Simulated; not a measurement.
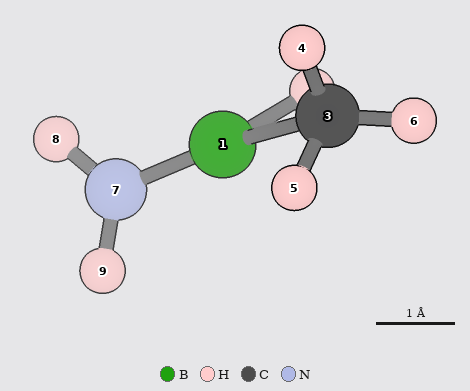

*The input geometry (ball-and-stick view, seen at a tilt; atoms are numbered from 1 in the order of the input).*

**Run report: CH$_{6}$BN, geometry relaxation**

The run: geometry relaxation of CH$_{6}$BN. Method and program: RKS B3LYP-D4/6-31G*.

The input holds or restrains some coordinates. It belongs to a series of runs on one base structure; here: pulled along the bonds that form and break, towards end A. Figures and captions count atoms from 1; the log counts them from 0 in places.

## Input file
```yaml
crystal:
  periodic: [false, false, false]
  atoms:
    - { symbol: B, position_ang: [0.0, 0.0, 0.0] }
    - { symbol: H, position_ang: [0.6594, 0.0, 1.2237] }
    - { symbol: C, position_ang: [1.7899, 0.0, 0.1905] }
    - { symbol: H, position_ang: [2.1194, -1.0462, 0.0203] }
    - { symbol: H, position_ang: [1.6534, 0.508, -0.7869] }
    - { symbol: H, position_ang: [2.5594, 0.5381, 0.7823] }
    - { symbol: "N", position_ang: [-1.3423, 0.0, -0.775] }
    - { symbol: H, position_ang: [-2.0112, -0.8164, -0.6764] }
    - { symbol: H, position_ang: [-1.5914, 0.8164, -1.4036] }
basis:
  gaussian: { orbitals: "6-31G*" }
hamiltonian:
  xc: b3lyp
  dispersion: d4
relax:
  f_tol: 0.15
  max_steps: 25
  restrain:
    - { distance: [1, 2], at: 2.31, k: 30.0 }
    - { distance: [0, 1], at: 1.19, k: 30.0 }
    - { distance: [0, 2], at: 1.6, k: 30.0 }
```

Run on 1 thread of Arm Neoverse V1, 24 GiB of memory available, shared host.

Command:
```bash
dft run input.yaml --threads 1 --pin off --max-ram 2048MiB --backend cpu --events-out ev --progress --plain --runs-dir out
```

## Log
```
The last accepted step is kept in [file] (removed where the run ends without a failure and the disk answers)
Engine: dft, aarch64-unknown-linux-gnu
Functional definition: B3LYP
  parameter a0 = 0.2
  parameter ax = 0.72
  parameter ac = 0.81
  exchange = (1 - a0 - ax)*slater_x + ax*b88_x + a0*exact_x
  correlation = (1 - ac)*vwn_rpa_c + ac*lyp_c
694 factors; integrals over basis functions are off by at most 6.6e-4 eV
mean field evaluation 1: about -3286.9545 eV, gradient 6.2e1 eV
mean field evaluation 2: about -3271.4008 eV, gradient 9.7e1 eV
mean field evaluation 4: about -3295.3200 eV, gradient 4.5e0 eV
mean field evaluation 8: about -3295.3653 eV, gradient 3.6e-1 eV
mean field evaluation 16: about -3295.3658 eV, gradient 5.6e-5 eV
mean field -3295.36580598 eV, -121.1024596905 hartree, gradient 5.6e-5 eV, S^2 0.000000; 0 other end points of the search recorded, 0 dependent functions left out
the calculation of the forces begins
reference -3295.36599037 eV, -121.1024664668 hartree; 12, 12 occupied and 45, 45 virtual orbitals, 694 factors
relax step   1: F+E_penalty+E_count = -3295.52708779 eV  Δ(F+E_penalty+E_count) = +0.000e0 eV  max|allowed force component| = 6.339e0 eV/Å  E_restraint = 10.29100458 eV  max|allowed force component, restraints' pulls added| = 2.542e1 eV/Å  Δτ_max = 0.0000 Å  (28 SCF iters, accepted)
  distance H 1 - C 2 = 1.5315 Å
  distance B 0 - H 1 = 1.3901 Å
  distance B 0 - C 2 = 1.8000 Å
these checks for a lower state are left out or cut short: starts, cluster_reference, orbital_swaps, neighbouring_geometries, increment
694 factors; integrals over basis functions are off by at most 6.4e-4 eV
mean field -3297.48808364 eV, -121.1804519561 hartree, gradient 2.4e-5 eV, S^2 0.000000; 0 other end points of the search recorded, 0 dependent functions left out
[... from here on the field's lines of each further geometry are left out, up to the last ...]
relax step   2: F+E_penalty+E_count = -3297.64361538 eV  Δ(F+E_penalty+E_count) = -2.117e0 eV  max|allowed force component| = 4.174e0 eV/Å  E_restraint = 4.11624815 eV  max|allowed force component, restraints' pulls added| = 1.586e1 eV/Å  Δτ_max = 0.1948 Å  (29 SCF iters, accepted)
relax step   3: F+E_penalty+E_count = -3299.13548861 eV  Δ(F+E_penalty+E_count) = -1.492e0 eV  max|allowed force component| = 3.324e0 eV/Å  E_restraint = 1.11257603 eV  max|allowed force component, restraints' pulls added| = 7.870e0 eV/Å  Δτ_max = 0.1949 Å  (28 SCF iters, accepted)
relax step   4: F+E_penalty+E_count = -3300.73732169 eV  Δ(F+E_penalty+E_count) = -1.602e0 eV  max|allowed force component| = 1.855e0 eV/Å  E_restraint = 0.15553163 eV  max|allowed force component, restraints' pulls added| = 2.881e0 eV/Å  Δτ_max = 0.1948 Å  (26 SCF iters, accepted)
relax step   5: F+E_penalty+E_count = -3301.99449061 eV  Δ(F+E_penalty+E_count) = -1.257e0 eV  max|allowed force component| = 9.238e-1 eV/Å  E_restraint = 0.01283149 eV  max|allowed force component, restraints' pulls added| = 1.263e0 eV/Å  Δτ_max = 0.1940 Å  (27 SCF iters, accepted)
relax step   6: F+E_penalty+E_count = -3302.44708357 eV  Δ(F+E_penalty+E_count) = -4.526e-1 eV  max|allowed force component| = 6.912e-1 eV/Å  E_restraint = 0.01089217 eV  max|allowed force component, restraints' pulls added| = 7.958e-1 eV/Å  Δτ_max = 0.1947 Å  (27 SCF iters, accepted)
relax step   7: F+E_penalty+E_count = -3302.65122133 eV  Δ(F+E_penalty+E_count) = -2.041e-1 eV  max|allowed force component| = 7.560e-1 eV/Å  E_restraint = 0.01327222 eV  max|allowed force component, restraints' pulls added| = 7.560e-1 eV/Å  Δτ_max = 0.1949 Å  (25 SCF iters, accepted)
relax step   8: F+E_penalty+E_count = -3302.70011989 eV  Δ(F+E_penalty+E_count) = -4.890e-2 eV  max|allowed force component| = 6.981e-1 eV/Å  E_restraint = 0.01090476 eV  max|allowed force component, restraints' pulls added| = 6.981e-1 eV/Å  Δτ_max = 0.2000 Å  (25 SCF iters, accepted)
relax step   9: F+E_penalty+E_count = -3302.70032683 eV  Δ(F+E_penalty+E_count) = -2.069e-4 eV  max|allowed force component| = 1.009e0 eV/Å  E_restraint = 0.01318778 eV  max|allowed force component, restraints' pulls added| = 9.149e-1 eV/Å  Δτ_max = 0.1117 Å  (25 SCF iters, rejected (line search))
the calculation of the forces begins
reference -3302.56542647 eV, -121.3670408635 hartree; 12, 12 occupied and 45, 45 virtual orbitals, 694 factors
relax step  10: F+E_penalty+E_count = -3302.73140677 eV  Δ(F+E_penalty+E_count) = -3.129e-2 eV  max|allowed force component| = 4.916e-1 eV/Å  E_restraint = 0.01251891 eV  max|allowed force component, restraints' pulls added| = 1.436e-1 eV/Å  Δτ_max = 0.0544 Å  (22 SCF iters, accepted)
  distance H 1 - C 2 = 2.3312 Å
  distance B 0 - H 1 = 1.1862 Å
  distance B 0 - C 2 = 1.5807 Å
```

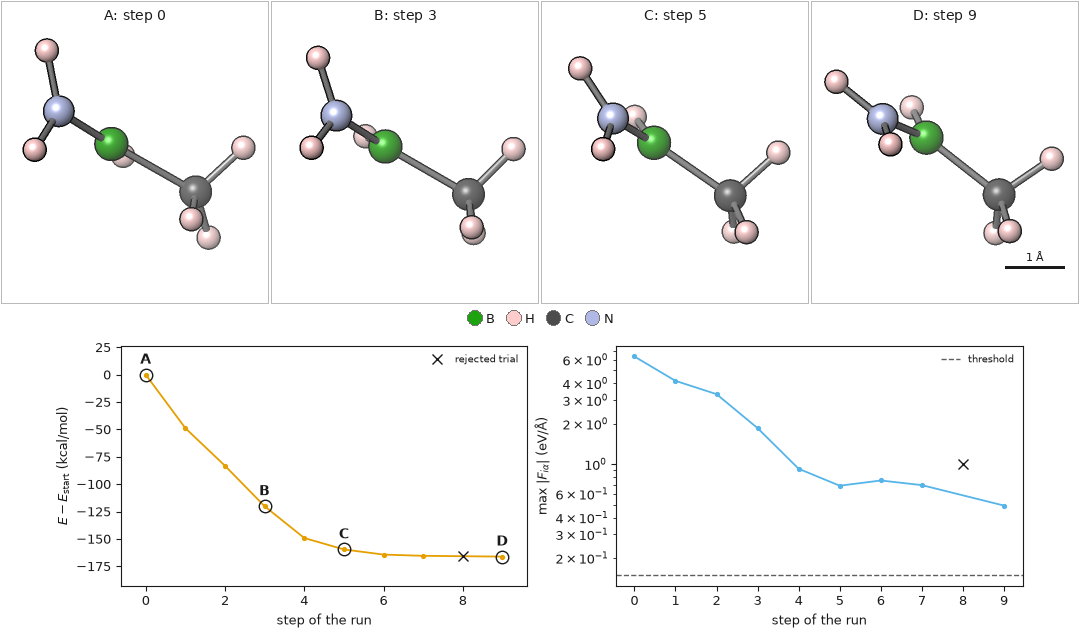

*Frames of the restrained relaxation (ball-and-stick view, seen at a tilt) above the curves, on which the letters mark them (the first geometry is step 0 here and step 1 in the log).*

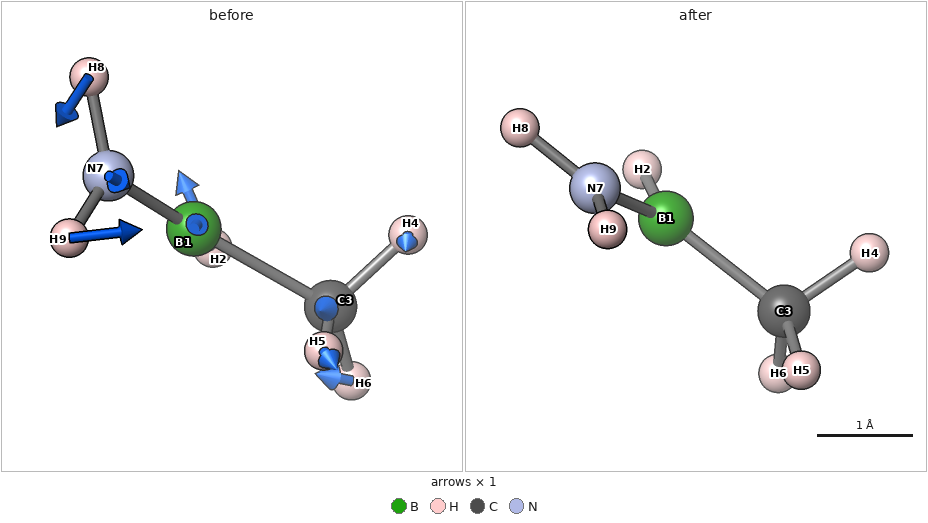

*Before (left) and after (right) the restrained relaxation, at one scale (ball-and-stick view, seen at a tilt). The blue arrows give the displacements, at true length.*

Over 9 geometry steps the energy falls by 166.1 kcal/mol. Largest force component: 6.3 eV/Å at the start, 0.49 eV/Å at the end. The line search rejected the trial step at point 8 (counted from 0) and went back. H2 moves most after the best rigid fit: 0.90 Å. By element the largest moves are H 0.90 Å, N 0.40 Å, C 0.38 Å, B 0.33 Å. Distances before and after: B1–C3 1.800 → 1.581 Å, B1–H2 1.390 → 1.186 Å, B1–N7 1.550 → 1.397 Å, N7–H8 1.060 → 1.014 Å. Among the angles that change: H2–B1–C3 55.6° → 114.1°, B1–C3–H5 77.6° → 117.1°, C3–B1–N7 156.1° → 125.9°. (Atoms are counted from 1 in the order of the input.)

```
694 factors; integrals over basis functions are off by at most 4.0e-4 eV
mean field -3302.56524342 eV, -121.3670341365 hartree, gradient 3.0e-5 eV, S^2 0.000000; 1 other end points of the search recorded, 0 dependent functions left out
the calculation of the forces begins
reference -3302.56542647 eV, -121.3670408635 hartree; 12, 12 occupied and 45, 45 virtual orbitals, 694 factors
Total energy: -3302.73158982 eV, -121.3731472539 hartree
Atom 0 at     0.105931    -0.137683     0.273779 Å, force     0.491595     0.020209    -0.096500 eV/Å
Atom 1 at    -0.043870    -0.505756     1.391475 Å, force    -0.459386    -0.154717     0.330421 eV/Å
Atom 2 at     1.616009     0.096411    -0.130536 Å, force    -0.105036     0.036504    -0.276084 eV/Å
Atom 3 at     2.108186    -0.887386    -0.162649 Å, force     0.038822     0.003433     0.011933 eV/Å
Atom 4 at     1.804989     0.584592    -1.095712 Å, force    -0.045342     0.009333     0.003668 eV/Å
Atom 5 at     2.138420     0.660898     0.652122 Å, force     0.000588     0.028792    -0.024534 eV/Å
Atom 6 at    -0.997944     0.000655    -0.570521 Å, force    -0.122544     0.138907    -0.032466 eV/Å
Atom 7 at    -1.949460    -0.163052    -0.261550 Å, force     0.143575     0.002174    -0.035398 eV/Å
Atom 8 at    -0.945661     0.351221    -1.521507 Å, force     0.057730    -0.084635     0.118960 eV/Å
Dipole moment:    -0.261968     0.065599    -0.248063 e Å
```

## Trajectory as extended XYZ (Å, eV, eV/Å), 10 frames, from step=1 to step=10
```
9
Properties=species:S:1:pos:R:3:forces:R:3 step=1 energy=-3295.52709
B     0.0000    0.0000    0.0000   -0.0267  -0.7229   4.9850
H     0.6594    0.0000    1.2237   -5.3319  -0.9728   0.2277
C     1.7899    0.0000    0.1905    0.5716   0.9966  -6.3387
H     2.1194   -1.0462    0.0203   -0.3888   0.4626  -0.0432
H     1.6534    0.5080   -0.7869    2.6915  -0.1001  -0.4363
H     2.5594    0.5381    0.7823   -1.4286  -0.0223   0.3952
N    -1.3423    0.0000   -0.7750    2.5637   0.3618   0.5741
H    -2.0112   -0.8164   -0.6764    0.9488   2.0522   0.1651
H    -1.5914    0.8164   -1.4036    0.4002  -2.0550   0.4711
9
Properties=species:S:1:pos:R:3:forces:R:3 step=2 energy=-3297.64361
B     0.0505   -0.0078    0.0699    0.3813  -0.2433   3.5118
H     0.4825   -0.0117    1.3044   -4.1743  -0.7498  -0.1570
C     1.8387    0.0092    0.0676   -1.2396   0.3350  -1.8440
H     2.1192   -1.0493    0.0108   -0.0215   0.1340  -0.5548
H     1.6854    0.5208   -0.8274    2.4459   0.7253  -2.6339
H     2.5406    0.5356    0.7789   -1.6496  -0.2880  -0.2515
N    -1.3025    0.0009   -0.7606    2.4381   0.0280   1.0115
H    -1.9967   -0.7937   -0.6711    1.1068   1.8026   0.2227
H    -1.5810    0.7959   -1.3976    0.7128  -1.7439   0.6953
9
Properties=species:S:1:pos:R:3:forces:R:3 step=3 energy=-3299.13549
B     0.1159   -0.0046    0.1326   -0.3226  -0.1855   1.9809
H     0.3037   -0.0292    1.3801   -2.5828  -0.6460  -0.5002
C     1.8462    0.0156   -0.0237   -2.1251   0.0087   1.3594
H     2.1199   -1.0467   -0.0065    0.0614   0.1030  -0.8162
H     1.7320    0.5366   -0.8952    2.0762   1.0140  -3.3238
H     2.5008    0.5265    0.7661   -1.5555  -0.3794  -0.8935
N    -1.2514   -0.0005   -0.7348    2.3276   0.0108   1.0783
H    -1.9715   -0.7656   -0.6625    1.1708   1.4250   0.4464
H    -1.5589    0.7678   -1.3812    0.9500  -1.3505   0.6686
9
Properties=species:S:1:pos:R:3:forces:R:3 step=4 energy=-3300.73732
B     0.1440   -0.0080    0.1981   -0.9733  -0.0663   0.6222
H     0.1210   -0.0722    1.4325   -1.2973  -0.6539  -0.5470
C     1.7763    0.0299   -0.0695   -1.6599   0.6059   0.5791
H     2.1114   -1.0250   -0.0429   -0.1549   0.2325  -0.7248
H     1.8195    0.5547   -0.9979    1.3904  -0.0443  -1.2219
H     2.4250    0.5148    0.7251   -1.1492  -0.1455  -0.7320
N    -1.1620   -0.0031   -0.6955    1.8549  -0.0433   0.9608
H    -1.9134   -0.7176   -0.6170    0.9000   0.9217   0.7037
H    -1.4852    0.7265   -1.3579    1.0892  -0.8068   0.3600
9
Properties=species:S:1:pos:R:3:forces:R:3 step=5 energy=-3301.99449
B     0.1223   -0.0047    0.2422   -0.4948  -0.2840  -0.0081
H    -0.0217   -0.2036    1.4361   -0.5047  -0.5140  -0.3754
C     1.6773    0.0735   -0.1073   -0.0493   0.6526  -0.3218
H     2.0507   -0.9747   -0.1033   -0.3373   0.2359  -0.2936
H     1.9155    0.5485   -1.0768    0.1495  -0.3118   0.1817
H     2.3042    0.5394    0.6820   -0.4752   0.0826  -0.2614
N    -1.0443   -0.0122   -0.6487    0.1535  -0.1111   0.4922
H    -1.8582   -0.6242   -0.4698    0.6346   0.8581   0.5294
H    -1.3092    0.6579   -1.3796    0.9238  -0.6083   0.0571
9
Properties=species:S:1:pos:R:3:forces:R:3 step=6 energy=-3302.44708
B     0.1080   -0.0437    0.2525    0.4311   0.0230   0.0978
H    -0.0629   -0.3180    1.4097   -0.3427  -0.4398  -0.0460
C     1.6444    0.1102   -0.1189    0.0414   0.1109  -0.3345
H     2.0151   -0.9363   -0.1405   -0.1362   0.1617  -0.0862
H     1.9170    0.5583   -1.0901   -0.1349  -0.0563   0.1787
H     2.2529    0.5764    0.6702   -0.2149   0.1215  -0.0740
N    -1.0085   -0.0164   -0.6110   -0.5325   0.1948  -0.1895
H    -1.8749   -0.4919   -0.3493    0.2884   0.5754   0.1859
H    -1.1544    0.5613   -1.4476    0.6002  -0.6912   0.2678
9
Properties=species:S:1:pos:R:3:forces:R:3 step=7 energy=-3302.65122
B     0.1064   -0.0649    0.2682    0.4562  -0.0361  -0.1129
H    -0.0627   -0.4203    1.3917   -0.3610  -0.2211   0.2300
C     1.6306    0.1217   -0.1226   -0.1057  -0.0842  -0.2539
H     2.0148   -0.9155   -0.1692    0.0187   0.1287  -0.0190
H     1.8781    0.5894   -1.0851   -0.1135   0.0365   0.0360
H     2.2197    0.6028    0.6673   -0.0827   0.0791  -0.0127
N    -1.0078    0.0070   -0.5787   -0.1904   0.3043  -0.5232
H    -1.9119   -0.3503   -0.2758    0.2152   0.3565  -0.1002
H    -1.0305    0.4299   -1.5209    0.1631  -0.5637   0.7560
9
Properties=species:S:1:pos:R:3:forces:R:3 step=8 energy=-3302.70012
B     0.1081   -0.1233    0.2729    0.4896  -0.1532  -0.0722
H    -0.0372   -0.4947    1.3934   -0.4537  -0.0889   0.2743
C     1.6196    0.1120   -0.1273   -0.1751  -0.1578  -0.3555
H     2.0855   -0.8857   -0.1697    0.0432   0.0085   0.0629
H     1.8256    0.5839   -1.0958   -0.0655   0.1184   0.0215
H     2.1499    0.6502    0.6632    0.0687   0.1154   0.0056
N    -0.9920   -0.0509   -0.5868   -0.6981   0.3446   0.1586
H    -1.9589   -0.1562   -0.2649    0.5901  -0.0780  -0.0611
H    -0.9641    0.3645   -1.5101    0.2008  -0.1091  -0.0340
9
Properties=species:S:1:pos:R:3:forces:R:3 step=9 energy=-3302.70033 accepted=F
B     0.1083   -0.2312    0.2520    0.4761   1.0087   0.1171
H    -0.0440   -0.5279    1.3910   -0.4553  -0.4543   0.2344
C     1.6077    0.0756   -0.1398   -0.0143  -0.2238  -0.3318
H     2.1709   -0.8682   -0.1302    0.1300   0.0061  -0.0111
H     1.7817    0.5556   -1.1125   -0.0700  -0.0416  -0.0040
H     2.0704    0.7032    0.6335   -0.0427  -0.0059   0.0042
N    -0.9954    0.0558   -0.5541    0.1923  -0.3373   0.0950
H    -1.9381   -0.1200   -0.2506   -0.2352  -0.0058   0.0018
H    -0.9250    0.3569   -1.5145    0.0192   0.0540  -0.1055
9
Properties=species:S:1:pos:R:3:forces:R:3 step=10 energy=-3302.73141
B     0.1059   -0.1377    0.2738    0.4916   0.0202  -0.0965
H    -0.0439   -0.5058    1.3915   -0.4594  -0.1547   0.3304
C     1.6160    0.0964   -0.1305   -0.1050   0.0365  -0.2761
H     2.1082   -0.8874   -0.1626    0.0388   0.0034   0.0119
H     1.8050    0.5846   -1.0957   -0.0453   0.0093   0.0037
H     2.1384    0.6609    0.6521    0.0006   0.0288  -0.0245
N    -0.9979    0.0007   -0.5705   -0.1225   0.1389  -0.0325
H    -1.9495   -0.1631   -0.2616    0.1436   0.0022  -0.0354
H    -0.9457    0.3512   -1.5215    0.0577  -0.0846   0.1190
```

## Summary

```tsv
quantity	value
outcome	converged under the restraints of the input
total energy	−3302.7316 eV
mean-field energy	−3302.5654 eV
largest force (length of the vector) at the end, held atoms and coordinates included	0.587 eV/Å
wall time	20 s
peak memory	0.13 GiB
```
